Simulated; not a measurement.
Molecular dynamics of SiH₄BrCl (part 1 of 5)

System: SiH₄BrCl.
Method: RKS PBE-D4/def2-SVP.

It belongs to a series of runs on one base structure; here: dynamics from the highest image of the converged band. Figures and captions count atoms from 1; the log counts them from 0 in places.

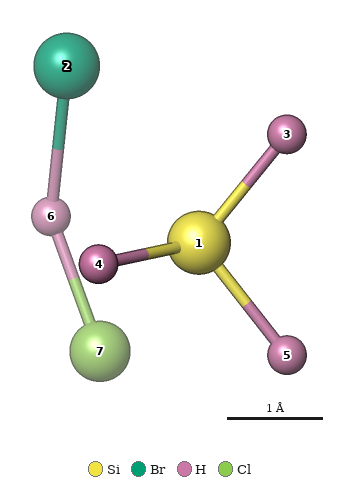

**Figure 1.** The structure as given in the input (ball-and-stick view, seen at a tilt; atoms are numbered from 1 in the order of the input).

The input:
```yaml
crystal:
  periodic: [false, false, false]
  atoms:
    - { symbol: Si, position_ang: [-0.706557, -0.153181, -0.127197] }
    - { symbol: Br, position_ang: [1.644296, -1.28071, 0.342236] }
    - { symbol: H, position_ang: [-0.97245, -1.416798, -0.894074] }
    - { symbol: H, position_ang: [-1.12998, -0.207544, 1.30402] }
    - { symbol: H, position_ang: [-1.511258, 0.875181, -0.875594] }
    - { symbol: H, position_ang: [1.734029, 0.466738, 0.28163] }
    - { symbol: Cl, position_ang: [0.941921, 1.716211, -0.030922] }
basis:
  gaussian: { orbitals: def2-SVP }
hamiltonian:
  xc: pbe
  dispersion: d4
md:
  timestep: 0.5
  n_steps: 200
  ensemble: nve
  temperature: 100.0
  initial_velocities: maxwell_boltzmann
  seed: 2722
```

Launch command:
```bash
dft run input.yaml --threads 2 --pin off --max-ram 3072MiB --backend cpu --events-out ev --progress --plain --runs-dir out
```

Log:
```
Engine: dft, x86_64-unknown-linux-gnu
Functional definition: PBE
  parameter kappa = 0.804
  parameter beta = 0.06672455060314922
  exchange = pbe_x(kappa = kappa, mu = beta*pi^2/3)
  correlation = pbe_c(beta = beta)
968 factors; their error is unknown
mean field evaluation 1: about -90476.0123 eV, gradient 1.4e1 eV
mean field evaluation 2: about -90476.4788 eV, gradient 7.2e0 eV
mean field evaluation 4: about -90476.6745 eV, gradient 8.6e-1 eV
mean field evaluation 8: about -90476.5787 eV, gradient 5.2e-2 eV
mean field -90476.57874493 eV, -3324.9529416484 hartree, gradient 2.9e-5 eV, S^2 0.000000; 0 other end points of the search recorded, 0 dependent functions left out
the calculation of the forces begins
reference -90476.57877503 eV, -3324.9529427547 hartree; 35, 35 occupied and 53, 53 virtual orbitals, 968 factors
md step     0: t =     0.00 fs  T =   100.0 K  F+E_penalty+E_count = -90476.74910528 eV  E_kin = 0.064630 eV  conserved = -90476.68447528 eV  (24 SCF iters)
these checks for a lower state are left out or cut short: starts, cluster_reference, orbital_swaps, neighbouring_geometries, increment
968 factors; their error is unknown
mean field evaluation 16: about -90476.6754 eV, gradient 4.5e-1 eV
mean field -90476.57815853 eV, -3324.9529200987 hartree, gradient 1.2e-5 eV, S^2 0.000000; 0 other end points of the search recorded, 0 dependent functions left out
the calculation of the forces begins
reference -90476.57818863 eV, -3324.9529212047 hartree; 35, 35 occupied and 53, 53 virtual orbitals, 968 factors
md step     1: t =     0.50 fs  T =    99.1 K  F+E_penalty+E_count = -90476.74850801 eV  E_kin = 0.064039 eV  conserved = -90476.68446902 eV  (27 SCF iters)
[... from here on the SCF iterations and repeated set-up lines of each step are left out, up to the last step ...]
md step     2: t =     1.00 fs  T =    96.1 K  F+E_penalty+E_count = -90476.74656993 eV  E_kin = 0.062119 eV  conserved = -90476.68445111 eV  (27 SCF iters)
md step     3: t =     1.50 fs  T =    91.5 K  F+E_penalty+E_count = -90476.74358115 eV  E_kin = 0.059158 eV  conserved = -90476.68442314 eV  (27 SCF iters)
md step     4: t =     2.00 fs  T =    86.0 K  F+E_penalty+E_count = -90476.73998198 eV  E_kin = 0.055592 eV  conserved = -90476.68439046 eV  (27 SCF iters)
md step     5: t =     2.50 fs  T =    80.3 K  F+E_penalty+E_count = -90476.73628501 eV  E_kin = 0.051926 eV  conserved = -90476.68435902 eV  (27 SCF iters)
md step     6: t =     3.00 fs  T =    75.3 K  F+E_penalty+E_count = -90476.73298211 eV  E_kin = 0.048647 eV  conserved = -90476.68433491 eV  (27 SCF iters)
md step     7: t =     3.50 fs  T =    71.4 K  F+E_penalty+E_count = -90476.73045093 eV  E_kin = 0.046129 eV  conserved = -90476.68432238 eV  (27 SCF iters)
md step     8: t =     4.00 fs  T =    68.9 K  F+E_penalty+E_count = -90476.72888552 eV  E_kin = 0.044562 eV  conserved = -90476.68432360 eV  (29 SCF iters)
md step     9: t =     4.50 fs  T =    68.0 K  F+E_penalty+E_count = -90476.72826487 eV  E_kin = 0.043927 eV  conserved = -90476.68433767 eV  (29 SCF iters)
md step    10: t =     5.00 fs  T =    68.1 K  F+E_penalty+E_count = -90476.72836846 eV  E_kin = 0.044008 eV  conserved = -90476.68436083 eV  (29 SCF iters)
md step    11: t =     5.50 fs  T =    68.8 K  F+E_penalty+E_count = -90476.72883328 eV  E_kin = 0.044446 eV  conserved = -90476.68438758 eV  (29 SCF iters)
md step    12: t =     6.00 fs  T =    69.4 K  F+E_penalty+E_count = -90476.72923696 eV  E_kin = 0.044825 eV  conserved = -90476.68441233 eV  (29 SCF iters)
md step    13: t =     6.50 fs  T =    69.2 K  F+E_penalty+E_count = -90476.72918590 eV  E_kin = 0.044755 eV  conserved = -90476.68443045 eV  (29 SCF iters)
md step    14: t =     7.00 fs  T =    68.0 K  F+E_penalty+E_count = -90476.72839011 eV  E_kin = 0.043951 eV  conserved = -90476.68443876 eV  (29 SCF iters)
md step    15: t =     7.50 fs  T =    65.4 K  F+E_penalty+E_count = -90476.72671188 eV  E_kin = 0.042276 eV  conserved = -90476.68443569 eV  (29 SCF iters)
md step    16: t =     8.00 fs  T =    61.5 K  F+E_penalty+E_count = -90476.72418548 eV  E_kin = 0.039762 eV  conserved = -90476.68442329 eV  (29 SCF iters)
md step    17: t =     8.50 fs  T =    56.6 K  F+E_penalty+E_count = -90476.72100201 eV  E_kin = 0.036598 eV  conserved = -90476.68440380 eV  (25 SCF iters)
md step    18: t =     9.00 fs  T =    51.2 K  F+E_penalty+E_count = -90476.71747395 eV  E_kin = 0.033095 eV  conserved = -90476.68437938 eV  (21 SCF iters)
md step    19: t =     9.50 fs  T =    45.8 K  F+E_penalty+E_count = -90476.71398721 eV  E_kin = 0.029632 eV  conserved = -90476.68435479 eV  (21 SCF iters)
md step    20: t =    10.00 fs  T =    41.2 K  F+E_penalty+E_count = -90476.71093842 eV  E_kin = 0.026606 eV  conserved = -90476.68433250 eV  (21 SCF iters)
md step    21: t =    10.50 fs  T =    37.7 K  F+E_penalty+E_count = -90476.70868122 eV  E_kin = 0.024365 eV  conserved = -90476.68431623 eV  (21 SCF iters)
md step    22: t =    11.00 fs  T =    35.8 K  F+E_penalty+E_count = -90476.70747353 eV  E_kin = 0.023165 eV  conserved = -90476.68430833 eV  (21 SCF iters)
md step    23: t =    11.50 fs  T =    35.8 K  F+E_penalty+E_count = -90476.70744047 eV  E_kin = 0.023130 eV  conserved = -90476.68431004 eV  (21 SCF iters)
md step    24: t =    12.00 fs  T =    37.5 K  F+E_penalty+E_count = -90476.70855424 eV  E_kin = 0.024233 eV  conserved = -90476.68432141 eV  (21 SCF iters)
md step    25: t =    12.50 fs  T =    40.7 K  F+E_penalty+E_count = -90476.71063423 eV  E_kin = 0.026293 eV  conserved = -90476.68434109 eV  (21 SCF iters)
md step    26: t =    13.00 fs  T =    44.9 K  F+E_penalty+E_count = -90476.71336870 eV  E_kin = 0.029002 eV  conserved = -90476.68436650 eV  (21 SCF iters)
md step    27: t =    13.50 fs  T =    49.5 K  F+E_penalty+E_count = -90476.71635651 eV  E_kin = 0.031962 eV  conserved = -90476.68439405 eV  (28 SCF iters)
md step    28: t =    14.00 fs  T =    53.8 K  F+E_penalty+E_count = -90476.71916457 eV  E_kin = 0.034745 eV  conserved = -90476.68441959 eV  (28 SCF iters)
md step    29: t =    14.50 fs  T =    57.2 K  F+E_penalty+E_count = -90476.72139338 eV  E_kin = 0.036955 eV  conserved = -90476.68443833 eV  (28 SCF iters)
md step    30: t =    15.00 fs  T =    59.3 K  F+E_penalty+E_count = -90476.72274450 eV  E_kin = 0.038297 eV  conserved = -90476.68444753 eV  (28 SCF iters)
md step    31: t =    15.50 fs  T =    59.8 K  F+E_penalty+E_count = -90476.72307260 eV  E_kin = 0.038627 eV  conserved = -90476.68444563 eV  (28 SCF iters)
md step    32: t =    16.00 fs  T =    58.8 K  F+E_penalty+E_count = -90476.72241517 eV  E_kin = 0.037983 eV  conserved = -90476.68443223 eV  (28 SCF iters)
md step    33: t =    16.50 fs  T =    56.6 K  F+E_penalty+E_count = -90476.72099284 eV  E_kin = 0.036583 eV  conserved = -90476.68441008 eV  (28 SCF iters)
md step    34: t =    17.00 fs  T =    53.8 K  F+E_penalty+E_count = -90476.71916965 eV  E_kin = 0.034787 eV  conserved = -90476.68438246 eV  (28 SCF iters)
md step    35: t =    17.50 fs  T =    51.1 K  F+E_penalty+E_count = -90476.71738665 eV  E_kin = 0.033031 eV  conserved = -90476.68435556 eV  (28 SCF iters)
md step    36: t =    18.00 fs  T =    49.1 K  F+E_penalty+E_count = -90476.71607066 eV  E_kin = 0.031735 eV  conserved = -90476.68433555 eV  (27 SCF iters)
md step    37: t =    18.50 fs  T =    48.3 K  F+E_penalty+E_count = -90476.71554314 eV  E_kin = 0.031217 eV  conserved = -90476.68432642 eV  (27 SCF iters)
md step    38: t =    19.00 fs  T =    48.9 K  F+E_penalty+E_count = -90476.71595216 eV  E_kin = 0.031622 eV  conserved = -90476.68433054 eV  (25 SCF iters)
md step    39: t =    19.50 fs  T =    50.9 K  F+E_penalty+E_count = -90476.71723922 eV  E_kin = 0.032893 eV  conserved = -90476.68434671 eV  (27 SCF iters)
md step    40: t =    20.00 fs  T =    53.8 K  F+E_penalty+E_count = -90476.71915472 eV  E_kin = 0.034783 eV  conserved = -90476.68437154 eV  (27 SCF iters)
md step    41: t =    20.50 fs  T =    57.1 K  F+E_penalty+E_count = -90476.72131290 eV  E_kin = 0.036913 eV  conserved = -90476.68439955 eV  (27 SCF iters)
md step    42: t =    21.00 fs  T =    60.1 K  F+E_penalty+E_count = -90476.72327493 eV  E_kin = 0.038850 eV  conserved = -90476.68442515 eV  (27 SCF iters)
md step    43: t =    21.50 fs  T =    62.2 K  F+E_penalty+E_count = -90476.72463741 eV  E_kin = 0.040194 eV  conserved = -90476.68444354 eV  (28 SCF iters)
md step    44: t =    22.00 fs  T =    62.9 K  F+E_penalty+E_count = -90476.72510777 eV  E_kin = 0.040657 eV  conserved = -90476.68445107 eV  (27 SCF iters)
md step    45: t =    22.50 fs  T =    62.1 K  F+E_penalty+E_count = -90476.72455640 eV  E_kin = 0.040108 eV  conserved = -90476.68444795 eV  (27 SCF iters)
md step    46: t =    23.00 fs  T =    59.7 K  F+E_penalty+E_count = -90476.72303026 eV  E_kin = 0.038596 eV  conserved = -90476.68443430 eV  (28 SCF iters)
md step    47: t =    23.50 fs  T =    56.2 K  F+E_penalty+E_count = -90476.72074303 eV  E_kin = 0.036330 eV  conserved = -90476.68441323 eV  (27 SCF iters)
md step    48: t =    24.00 fs  T =    52.1 K  F+E_penalty+E_count = -90476.71803390 eV  E_kin = 0.033647 eV  conserved = -90476.68438712 eV  (29 SCF iters)
md step    49: t =    24.50 fs  T =    47.9 K  F+E_penalty+E_count = -90476.71531618 eV  E_kin = 0.030956 eV  conserved = -90476.68436038 eV  (28 SCF iters)
md step    50: t =    25.00 fs  T =    44.4 K  F+E_penalty+E_count = -90476.71301357 eV  E_kin = 0.028676 eV  conserved = -90476.68433775 eV  (28 SCF iters)
md step    51: t =    25.50 fs  T =    42.0 K  F+E_penalty+E_count = -90476.71149524 eV  E_kin = 0.027174 eV  conserved = -90476.68432112 eV  (21 SCF iters)
md step    52: t =    26.00 fs  T =    41.3 K  F+E_penalty+E_count = -90476.71102595 eV  E_kin = 0.026712 eV  conserved = -90476.68431376 eV  (21 SCF iters)
md step    53: t =    26.50 fs  T =    42.4 K  F+E_penalty+E_count = -90476.71172256 eV  E_kin = 0.027406 eV  conserved = -90476.68431701 eV  (21 SCF iters)
md step    54: t =    27.00 fs  T =    45.2 K  F+E_penalty+E_count = -90476.71353334 eV  E_kin = 0.029203 eV  conserved = -90476.68433082 eV  (21 SCF iters)
md step    55: t =    27.50 fs  T =    49.3 K  F+E_penalty+E_count = -90476.71623908 eV  E_kin = 0.031885 eV  conserved = -90476.68435364 eV  (22 SCF iters)
md step    56: t =    28.00 fs  T =    54.3 K  F+E_penalty+E_count = -90476.71947794 eV  E_kin = 0.035095 eV  conserved = -90476.68438260 eV  (28 SCF iters)
md step    57: t =    28.50 fs  T =    59.4 K  F+E_penalty+E_count = -90476.72279225 eV  E_kin = 0.038379 eV  conserved = -90476.68441368 eV  (28 SCF iters)
md step    58: t =    29.00 fs  T =    63.8 K  F+E_penalty+E_count = -90476.72569201 eV  E_kin = 0.041250 eV  conserved = -90476.68444170 eV  (25 SCF iters)
md step    59: t =    29.50 fs  T =    66.9 K  F+E_penalty+E_count = -90476.72773071 eV  E_kin = 0.043268 eV  conserved = -90476.68446313 eV  (28 SCF iters)
md step    60: t =    30.00 fs  T =    68.2 K  F+E_penalty+E_count = -90476.72857459 eV  E_kin = 0.044101 eV  conserved = -90476.68447357 eV  (28 SCF iters)
md step    61: t =    30.50 fs  T =    67.5 K  F+E_penalty+E_count = -90476.72806439 eV  E_kin = 0.043593 eV  conserved = -90476.68447092 eV  (28 SCF iters)
md step    62: t =    31.00 fs  T =    64.7 K  F+E_penalty+E_count = -90476.72624868 eV  E_kin = 0.041794 eV  conserved = -90476.68445499 eV  (28 SCF iters)
md step    63: t =    31.50 fs  T =    60.3 K  F+E_penalty+E_count = -90476.72338395 eV  E_kin = 0.038956 eV  conserved = -90476.68442835 eV  (28 SCF iters)
md step    64: t =    32.00 fs  T =    54.9 K  F+E_penalty+E_count = -90476.71989471 eV  E_kin = 0.035499 eV  conserved = -90476.68439550 eV  (28 SCF iters)
md step    65: t =    32.50 fs  T =    49.4 K  F+E_penalty+E_count = -90476.71629963 eV  E_kin = 0.031937 eV  conserved = -90476.68436282 eV  (29 SCF iters)
md step    66: t =    33.00 fs  T =    44.5 K  F+E_penalty+E_count = -90476.71311384 eV  E_kin = 0.028777 eV  conserved = -90476.68433656 eV  (28 SCF iters)
md step    67: t =    33.50 fs  T =    40.9 K  F+E_penalty+E_count = -90476.71075043 eV  E_kin = 0.026429 eV  conserved = -90476.68432173 eV  (28 SCF iters)
md step    68: t =    34.00 fs  T =    38.9 K  F+E_penalty+E_count = -90476.70944200 eV  E_kin = 0.025121 eV  conserved = -90476.68432067 eV  (28 SCF iters)
md step    69: t =    34.50 fs  T =    38.5 K  F+E_penalty+E_count = -90476.70920255 eV  E_kin = 0.024870 eV  conserved = -90476.68433303 eV  (28 SCF iters)
md step    70: t =    35.00 fs  T =    39.4 K  F+E_penalty+E_count = -90476.70983602 eV  E_kin = 0.025481 eV  conserved = -90476.68435524 eV  (29 SCF iters)
md step    71: t =    35.50 fs  T =    41.2 K  F+E_penalty+E_count = -90476.71099001 eV  E_kin = 0.026608 eV  conserved = -90476.68438214 eV  (28 SCF iters)
md step    72: t =    36.00 fs  T =    43.1 K  F+E_penalty+E_count = -90476.71223691 eV  E_kin = 0.027829 eV  conserved = -90476.68440788 eV  (28 SCF iters)
md step    73: t =    36.50 fs  T =    44.5 K  F+E_penalty+E_count = -90476.71316376 eV  E_kin = 0.028736 eV  conserved = -90476.68442765 eV  (28 SCF iters)
md step    74: t =    37.00 fs  T =    44.9 K  F+E_penalty+E_count = -90476.71344950 eV  E_kin = 0.029011 eV  conserved = -90476.68443822 eV  (28 SCF iters)
md step    75: t =    37.50 fs  T =    44.1 K  F+E_penalty+E_count = -90476.71291657 eV  E_kin = 0.028479 eV  conserved = -90476.68443776 eV  (28 SCF iters)
md step    76: t =    38.00 fs  T =    42.0 K  F+E_penalty+E_count = -90476.71155460 eV  E_kin = 0.027127 eV  conserved = -90476.68442807 eV  (25 SCF iters)
md step    77: t =    38.50 fs  T =    38.8 K  F+E_penalty+E_count = -90476.70950905 eV  E_kin = 0.025098 eV  conserved = -90476.68441118 eV  (28 SCF iters)
md step    78: t =    39.00 fs  T =    35.1 K  F+E_penalty+E_count = -90476.70704956 eV  E_kin = 0.022661 eV  conserved = -90476.68438898 eV  (28 SCF iters)
md step    79: t =    39.50 fs  T =    31.2 K  F+E_penalty+E_count = -90476.70452524 eV  E_kin = 0.020160 eV  conserved = -90476.68436545 eV  (28 SCF iters)
md step    80: t =    40.00 fs  T =    27.8 K  F+E_penalty+E_count = -90476.70230784 eV  E_kin = 0.017963 eV  conserved = -90476.68434467 eV  (21 SCF iters)
md step    81: t =    40.50 fs  T =    25.4 K  F+E_penalty+E_count = -90476.70073439 eV  E_kin = 0.016406 eV  conserved = -90476.68432858 eV  (21 SCF iters)
md step    82: t =    41.00 fs  T =    24.4 K  F+E_penalty+E_count = -90476.70006076 eV  E_kin = 0.015741 eV  conserved = -90476.68432013 eV  (21 SCF iters)
md step    83: t =    41.50 fs  T =    24.9 K  F+E_penalty+E_count = -90476.70042072 eV  E_kin = 0.016100 eV  conserved = -90476.68432077 eV  (21 SCF iters)
md step    84: t =    42.00 fs  T =    27.0 K  F+E_penalty+E_count = -90476.70180366 eV  E_kin = 0.017473 eV  conserved = -90476.68433072 eV  (21 SCF iters)
md step    85: t =    42.50 fs  T =    30.5 K  F+E_penalty+E_count = -90476.70405085 eV  E_kin = 0.019702 eV  conserved = -90476.68434877 eV  (21 SCF iters)
md step    86: t =    43.00 fs  T =    34.8 K  F+E_penalty+E_count = -90476.70687357 eV  E_kin = 0.022501 eV  conserved = -90476.68437284 eV  (28 SCF iters)
md step    87: t =    43.50 fs  T =    39.4 K  F+E_penalty+E_count = -90476.70989021 eV  E_kin = 0.025491 eV  conserved = -90476.68439941 eV  (28 SCF iters)
md step    88: t =    44.00 fs  T =    43.7 K  F+E_penalty+E_count = -90476.71268166 eV  E_kin = 0.028257 eV  conserved = -90476.68442435 eV  (28 SCF iters)
md step    89: t =    44.50 fs  T =    47.1 K  F+E_penalty+E_count = -90476.71485599 eV  E_kin = 0.030413 eV  conserved = -90476.68444281 eV  (28 SCF iters)
md step    90: t =    45.00 fs  T =    49.0 K  F+E_penalty+E_count = -90476.71611747 eV  E_kin = 0.031665 eV  conserved = -90476.68445244 eV  (28 SCF iters)
md step    91: t =    45.50 fs  T =    49.3 K  F+E_penalty+E_count = -90476.71631920 eV  E_kin = 0.031869 eV  conserved = -90476.68445038 eV  (28 SCF iters)
md step    92: t =    46.00 fs  T =    48.1 K  F+E_penalty+E_count = -90476.71549985 eV  E_kin = 0.031063 eV  conserved = -90476.68443636 eV  (28 SCF iters)
md step    93: t =    46.50 fs  T =    45.6 K  F+E_penalty+E_count = -90476.71388611 eV  E_kin = 0.029474 eV  conserved = -90476.68441256 eV  (28 SCF iters)
md step    94: t =    47.00 fs  T =    42.5 K  F+E_penalty+E_count = -90476.71185872 eV  E_kin = 0.027476 eV  conserved = -90476.68438299 eV  (28 SCF iters)
md step    95: t =    47.50 fs  T =    39.5 K  F+E_penalty+E_count = -90476.70988615 eV  E_kin = 0.025533 eV  conserved = -90476.68435332 eV  (28 SCF iters)
md step    96: t =    48.00 fs  T =    37.3 K  F+E_penalty+E_count = -90476.70843559 eV  E_kin = 0.024106 eV  conserved = -90476.68432964 eV  (25 SCF iters)
md step    97: t =    48.50 fs  T =    36.5 K  F+E_penalty+E_count = -90476.70788050 eV  E_kin = 0.023564 eV  conserved = -90476.68431679 eV  (21 SCF iters)
md step    98: t =    49.00 fs  T =    37.3 K  F+E_penalty+E_count = -90476.70842649 eV  E_kin = 0.024110 eV  conserved = -90476.68431685 eV  (21 SCF iters)
md step    99: t =    49.50 fs  T =    39.8 K  F+E_penalty+E_count = -90476.71007461 eV  E_kin = 0.025745 eV  conserved = -90476.68432940 eV  (21 SCF iters)
md step   100: t =    50.00 fs  T =    43.8 K  F+E_penalty+E_count = -90476.71262841 eV  E_kin = 0.028277 eV  conserved = -90476.68435142 eV  (21 SCF iters)
md step   101: t =    50.50 fs  T =    48.5 K  F+E_penalty+E_count = -90476.71574223 eV  E_kin = 0.031364 eV  conserved = -90476.68437779 eV  (21 SCF iters)
md step   102: t =    51.00 fs  T =    53.5 K  F+E_penalty+E_count = -90476.71899804 eV  E_kin = 0.034595 eV  conserved = -90476.68440336 eV  (21 SCF iters)
md step   103: t =    51.50 fs  T =    58.1 K  F+E_penalty+E_count = -90476.72198852 eV  E_kin = 0.037565 eV  conserved = -90476.68442340 eV  (28 SCF iters)
md step   104: t =    52.00 fs  T =    61.8 K  F+E_penalty+E_count = -90476.72439078 eV  E_kin = 0.039956 eV  conserved = -90476.68443485 eV  (28 SCF iters)
md step   105: t =    52.50 fs  T =    64.3 K  F+E_penalty+E_count = -90476.72601509 eV  E_kin = 0.041579 eV  conserved = -90476.68443593 eV  (28 SCF iters)
md step   106: t =    53.00 fs  T =    65.6 K  F+E_penalty+E_count = -90476.72682775 eV  E_kin = 0.042399 eV  conserved = -90476.68442836 eV  (28 SCF iters)
md step   107: t =    53.50 fs  T =    65.8 K  F+E_penalty+E_count = -90476.72694087 eV  E_kin = 0.042527 eV  conserved = -90476.68441400 eV  (28 SCF iters)
md step   108: t =    54.00 fs  T =    65.3 K  F+E_penalty+E_count = -90476.72658338 eV  E_kin = 0.042189 eV  conserved = -90476.68439452 eV  (28 SCF iters)
md step   109: t =    54.50 fs  T =    64.5 K  F+E_penalty+E_count = -90476.72606010 eV  E_kin = 0.041686 eV  conserved = -90476.68437366 eV  (28 SCF iters)
md step   110: t =    55.00 fs  T =    64.0 K  F+E_penalty+E_count = -90476.72569883 eV  E_kin = 0.041344 eV  conserved = -90476.68435459 eV  (29 SCF iters)
md step   111: t =    55.50 fs  T =    64.1 K  F+E_penalty+E_count = -90476.72579992 eV  E_kin = 0.041460 eV  conserved = -90476.68434015 eV  (28 SCF iters)
md step   112: t =    56.00 fs  T =    65.4 K  F+E_penalty+E_count = -90476.72659104 eV  E_kin = 0.042258 eV  conserved = -90476.68433314 eV  (28 SCF iters)
md step   113: t =    56.50 fs  T =    67.9 K  F+E_penalty+E_count = -90476.72818913 eV  E_kin = 0.043855 eV  conserved = -90476.68433365 eV  (28 SCF iters)
md step   114: t =    57.00 fs  T =    71.5 K  F+E_penalty+E_count = -90476.73058281 eV  E_kin = 0.046240 eV  conserved = -90476.68434278 eV  (28 SCF iters)
md step   115: t =    57.50 fs  T =    76.2 K  F+E_penalty+E_count = -90476.73362540 eV  E_kin = 0.049266 eV  conserved = -90476.68435945 eV  (28 SCF iters)
```

Timing: the PBE-D4/def2-SVP dynamics run behind this (7 atoms in its input) took 3 min (wall time) on 2 threads of Intel Xeon Platinum 8488C (Sapphire Rapids), with a peak memory of 0.14 GiB. The host was shared, and the program was a development build.
